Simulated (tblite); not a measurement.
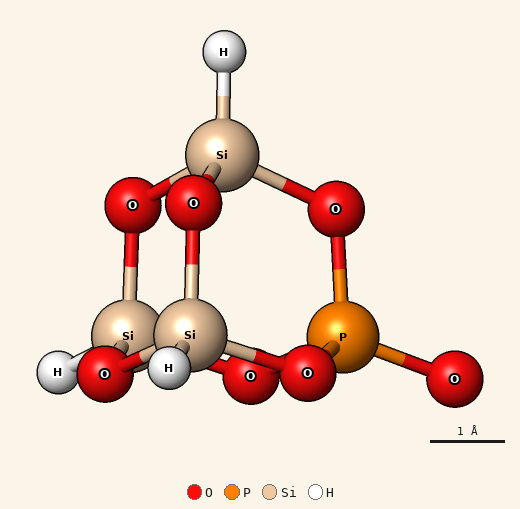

Fig. 1: The structure as given in the input (ball-and-stick view, seen at an oblique angle).

## Run report: Si3PH3O7, geometry relaxation

- system: Si3PH3O7
- method: GFN2-xTB geometry optimisation, gas phase (tblite 0.8.0)

### Input file
```
{"job": {"kind": "relax", "xc": "GFN2-xTB", "basis": "xTB"}, "charge": 0, "multiplicity": 1}
O     -3.541758     1.593661    -2.293528
P     -1.991181     1.055200    -1.872649
O     -1.812903     0.883072    -0.141146
Si    -0.205424     0.318451     0.442937
O      0.124173    -1.221615    -0.433188
Si     0.036483    -1.164424    -2.193943
O      1.196130     0.134163    -2.674544
Si     0.936408     1.739773    -1.955939
O      0.984535     1.487966    -0.193474
O     -0.738514     2.165515    -2.362385
O     -1.562928    -0.475756    -2.584731
H     -0.151090     0.178316     1.840702
H      0.279099    -2.381905    -2.801609
H      1.875278     2.691823    -2.399971
```

The first line tells a small driver script what to run in tblite; the rest is the geometry in Å.

Machine: 1 CPU thread, shared host.

Launch command:
```bash
OMP_NUM_THREADS=1 python <driver script> task.json out
```

### Log
```
step      E/eV     max force
  0   -1039.12292    8.110
  1   -1041.54657    4.462
  2   -1042.60326   12.880
  3   -1043.42688    2.011
  4   -1043.65205    1.491
  5   -1043.80747    1.036
  6   -1043.84407    0.539
  7   -1043.88262    0.161
  8   -1043.88504    0.120
  9   -1043.88653    0.088
 10   -1043.88751    0.079
 11   -1043.88835    0.061
 12   -1043.88899    0.065
 13   -1043.88963    0.079
 14   -1043.89036    0.095
 15   -1043.89130    0.104
 16   -1043.89221    0.097
 17   -1043.89273    0.052
 18   -1043.89294    0.037
 19   -1043.89305    0.027
 20   -1043.89316    0.024
 21   -1043.89322    0.015
 22   -1043.89324    0.005
```

### Trajectory as extended XYZ (Å, eV, eV/Å), 8 of the 23 frames kept, from step=0 to step=22
```
14
Properties=species:S:1:pos:R:3:forces:R:3 step=0 energy=-1039.12292
O    -3.5418    1.5937   -2.2935    7.4180  -2.6250   1.9660
P    -1.9912    1.0552   -1.8726   -4.2510   1.6830  -1.0840
O    -1.8129    0.8831   -0.1411    2.5530  -0.7560  -2.5490
Si   -0.2054    0.3185    0.4429    0.1080   0.4060  -4.2380
O     0.1242   -1.2216   -0.4332   -0.7500   2.6540  -1.3770
Si    0.0365   -1.1644   -2.1939   -0.4570   4.6240   2.2410
O     1.1961    0.1342   -2.6745   -2.3310   0.4630   1.9760
Si    0.9364    1.7398   -1.9559   -2.3550  -3.0880   1.1870
O     0.9845    1.4880   -0.1935   -2.1940  -1.5980  -1.7370
O    -0.7385    2.1655   -2.3624    0.2250  -2.9450   1.7030
O    -1.5629   -0.4758   -2.5847    1.7080   1.9500   2.1450
H    -0.1511    0.1783    1.8407   -0.0320  -0.0470   0.4440
H     0.2791   -2.3819   -2.8016    0.1580  -1.0160  -0.5530
H     1.8753    2.6918   -2.4000    0.2000   0.2970  -0.1230
14
Properties=species:S:1:pos:R:3:forces:R:3 step=3 energy=-1043.42688
O    -3.3044    1.5081   -2.2323    1.5680  -0.5320   0.4320
P    -1.9631    1.0557   -1.8601   -0.4250   0.0060  -0.0850
O    -1.6852    0.8460   -0.2898    0.1330  -0.0970   0.1500
Si   -0.2139    0.3347    0.2708   -0.6950  -0.1680   1.6980
O     0.0831   -1.0695   -0.5023    0.0220  -0.1910   0.2720
Si    0.0105   -0.9863   -2.1198   -0.5190  -1.6210  -1.0710
O     1.0688    0.1585   -2.5654    0.3950  -0.1210  -0.3630
Si    0.8317    1.6191   -1.9115    0.4110   1.5890  -0.5160
O     0.8649    1.4005   -0.2930    0.2940   0.3440  -0.0740
O    -0.7420    2.0065   -2.2714    0.4030   0.1430  -0.0190
O    -1.4842   -0.3572   -2.4673    0.1810  -0.1320   0.0440
H    -0.1558    0.1823    1.8007   -0.1390   0.2020  -1.8320
H     0.2726   -2.3610   -2.7943   -0.3860   1.7760   0.8260
H     1.8453    2.6668   -2.3877   -1.2440  -1.1960   0.5380
14
Properties=species:S:1:pos:R:3:forces:R:3 step=6 energy=-1043.84407
O    -3.2488    1.4884   -2.2174    0.0970  -0.0370   0.0250
P    -1.9296    1.0425   -1.8501    0.3110  -0.0790   0.0740
O    -1.6732    0.8390   -0.2891   -0.1920   0.0190   0.3070
Si   -0.2304    0.3322    0.2968    0.2280   0.0210  -0.4680
O     0.0776   -1.0635   -0.5013   -0.0270  -0.1710  -0.0120
Si   -0.0037   -1.0114   -2.1407    0.1540   0.4100   0.3150
O     1.0672    0.1557   -2.5684    0.0330  -0.0080  -0.1040
Si    0.8319    1.6464   -1.9203   -0.1050  -0.4890   0.1470
O     0.8599    1.4039   -0.3018    0.0040   0.0780   0.1440
O    -0.7273    2.0052   -2.2679    0.0200   0.3000  -0.1610
O    -1.4732   -0.3592   -2.4602   -0.1100  -0.2690  -0.1980
H    -0.1643    0.1919    1.7212   -0.0920   0.0510  -0.1790
H     0.2532   -2.2828   -2.7592   -0.1300   0.2590   0.0840
H     1.7890    2.6160   -2.3650   -0.1910  -0.0860   0.0270
14
Properties=species:S:1:pos:R:3:forces:R:3 step=9 energy=-1043.88653
O    -3.2289    1.4813   -2.2123   -0.0220   0.0070  -0.0090
P    -1.9108    1.0365   -1.8450   -0.0790   0.0340  -0.0170
O    -1.6787    0.8378   -0.2752    0.0370  -0.0170  -0.0400
Si   -0.2233    0.3318    0.2760    0.0320   0.0040  -0.0160
O     0.0762   -1.0747   -0.4979    0.0280  -0.0370   0.0270
Si   -0.0003   -0.9919   -2.1273    0.0310   0.0080   0.0200
O     1.0729    0.1542   -2.5778    0.0440  -0.0110  -0.0180
Si    0.8251    1.6261   -1.9139    0.0100  -0.0230   0.0180
O     0.8623    1.4113   -0.2949    0.0230  -0.0040   0.0150
O    -0.7227    2.0175   -2.2741    0.0060  -0.0620   0.0300
O    -1.4755   -0.3712   -2.4674    0.0240   0.0370   0.0300
H    -0.1732    0.1975    1.6946   -0.0550   0.0190   0.0190
H     0.2403   -2.2530   -2.7489   -0.0520   0.0050  -0.0310
H     1.7650    2.6012   -2.3595   -0.0270   0.0400  -0.0290
14
Properties=species:S:1:pos:R:3:forces:R:3 step=13 energy=-1043.88963
O    -3.2349    1.4834   -2.2143    0.0310  -0.0080   0.0120
P    -1.9167    1.0383   -1.8459    0.0700  -0.0330   0.0160
O    -1.6734    0.8347   -0.2794   -0.0180   0.0020   0.0290
Si   -0.2180    0.3303    0.2742   -0.0170  -0.0080   0.0260
O     0.0829   -1.0807   -0.4933    0.0280   0.0350  -0.0160
Si    0.0048   -0.9894   -2.1230   -0.0100  -0.0150  -0.0140
O     1.0820    0.1518   -2.5799    0.0000  -0.0060   0.0460
Si    0.8285    1.6216   -1.9119    0.0080   0.0220  -0.0150
O     0.8689    1.4107   -0.2919    0.0160  -0.0290  -0.0160
O    -0.7206    2.0095   -2.2700    0.0050   0.0380  -0.0160
O    -1.4706   -0.3672   -2.4630   -0.0050  -0.0280  -0.0130
H    -0.1866    0.2025    1.6944   -0.0420   0.0160   0.0090
H     0.2272   -2.2484   -2.7547   -0.0370  -0.0090  -0.0290
H     1.7548    2.6072   -2.3648   -0.0290   0.0230  -0.0180
14
Properties=species:S:1:pos:R:3:forces:R:3 step=16 energy=-1043.89221
O    -3.2313    1.4827   -2.2131    0.0870  -0.0340   0.0250
P    -1.9127    1.0360   -1.8447    0.0390  -0.0090   0.0130
O    -1.6702    0.8313   -0.2775   -0.0080   0.0110  -0.0120
Si   -0.2143    0.3286    0.2763   -0.0310   0.0100   0.0160
O     0.0955   -1.0787   -0.4933   -0.0090  -0.0370   0.0420
Si    0.0098   -0.9908   -2.1211   -0.0300  -0.0060  -0.0230
O     1.0901    0.1480   -2.5712    0.0300   0.0100  -0.0430
Si    0.8333    1.6200   -1.9116   -0.0180   0.0370  -0.0010
O     0.8773    1.4020   -0.2928    0.0140   0.0400   0.0190
O    -0.7163    2.0081   -2.2687   -0.0130  -0.0010   0.0010
O    -1.4652   -0.3695   -2.4609   -0.0360   0.0150  -0.0080
H    -0.2106    0.2115    1.6976   -0.0140   0.0040   0.0120
H     0.2045   -2.2451   -2.7673   -0.0050  -0.0490  -0.0330
H     1.7385    2.6200   -2.3753   -0.0070   0.0090  -0.0080
14
Properties=species:S:1:pos:R:3:forces:R:3 step=19 energy=-1043.89305
O    -3.2255    1.4805   -2.2113   -0.0100   0.0010  -0.0020
P    -1.9079    1.0345   -1.8432    0.0000   0.0000   0.0000
O    -1.6695    0.8311   -0.2769    0.0170   0.0020   0.0060
Si   -0.2143    0.3287    0.2776    0.0170  -0.0040   0.0000
O     0.0975   -1.0799   -0.4916   -0.0250   0.0010  -0.0120
Si    0.0100   -0.9919   -2.1219    0.0140  -0.0110   0.0010
O     1.0929    0.1479   -2.5712   -0.0250   0.0050  -0.0090
Si    0.8339    1.6212   -1.9113    0.0120  -0.0080   0.0070
O     0.8795    1.4022   -0.2919   -0.0200   0.0180   0.0070
O    -0.7153    2.0084   -2.2684    0.0130  -0.0020   0.0040
O    -1.4653   -0.3703   -2.4610    0.0190  -0.0080   0.0030
H    -0.2186    0.2144    1.6994   -0.0060   0.0030   0.0040
H     0.1974   -2.2471   -2.7730   -0.0040  -0.0040  -0.0040
H     1.7334    2.6245   -2.3789   -0.0010   0.0060  -0.0040
14
Properties=species:S:1:pos:R:3:forces:R:3 step=22 energy=-1043.89324
O    -3.2244    1.4799   -2.2109   -0.0050   0.0000  -0.0010
P    -1.9066    1.0341   -1.8428    0.0020  -0.0020   0.0000
O    -1.6677    0.8314   -0.2765    0.0010   0.0010   0.0010
Si   -0.2130    0.3283    0.2782    0.0010  -0.0020   0.0000
O     0.0957   -1.0805   -0.4918    0.0000   0.0030  -0.0040
Si    0.0111   -0.9933   -2.1223    0.0000  -0.0010  -0.0010
O     1.0915    0.1483   -2.5725   -0.0030  -0.0020   0.0040
Si    0.8350    1.6212   -1.9106    0.0020  -0.0010   0.0000
O     0.8785    1.4044   -0.2907    0.0010   0.0000   0.0000
O    -0.7140    2.0080   -2.2678    0.0010   0.0020  -0.0010
O    -1.4638   -0.3708   -2.4607    0.0010  -0.0010   0.0000
H    -0.2213    0.2155    1.7004   -0.0010   0.0010  -0.0020
H     0.1953   -2.2484   -2.7751    0.0000   0.0030   0.0010
H     1.7320    2.6263   -2.3803   -0.0010  -0.0010   0.0010
```

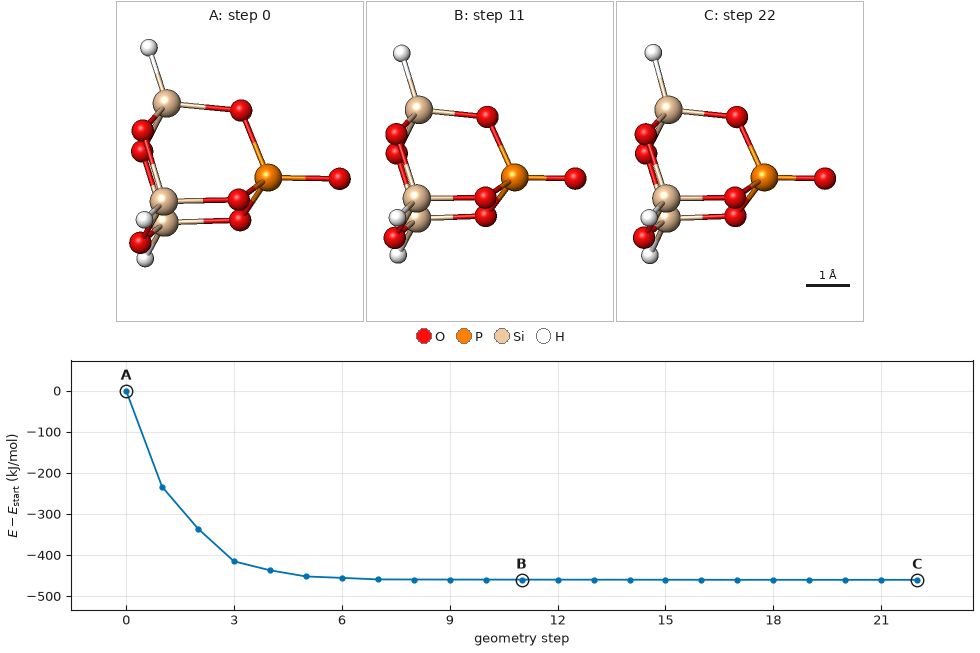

Fig. 2: Frames of the relaxation (ball-and-stick view, seen at a tilt) above the curves, on which the letters mark them (steps are counted from 0).

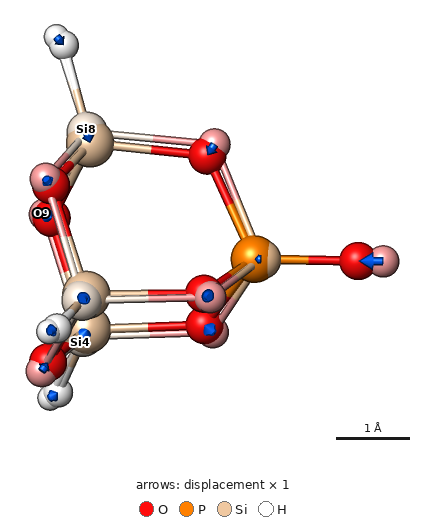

Fig. 3: Start (faint) and end (solid) with the displacements as blue arrows, at true length (ball-and-stick view, seen at a tilt). The two geometries are laid on each other by the best rigid fit. The atom that moves furthest after the best rigid fit is O1 (0.35 Å). By element the largest moves are O 0.35 Å, Si 0.19 Å, H 0.16 Å, P 0.09 Å. Among the contacts that change: O1–P2 1.695 → 1.439 Å, Si6–O7 1.806 → 1.635 Å, Si4–O5 1.802 → 1.635 Å, O3–Si4 1.801 → 1.636 Å. Among the angles that change: P2–O3–Si4 116.3° → 120.3°, O3–P2–O11 107.0° → 103.1°, O1–P2–O3 111.7° → 115.3°. Over 22 geometry steps the energy falls by 460.3 kJ/mol. Largest force component: 7.4 eV/Å at the start, 0.005 eV/Å at the end. (Atoms are counted from 1 in the order of the input.)

### Summary

```tsv
quantity	value
outcome	converged
total energy	−1043.8932 eV
wall time	0.79 s
peak memory	0.18 GiB
```

Hardware used: one thread of Arm Neoverse V2. The machine was shared with other jobs.
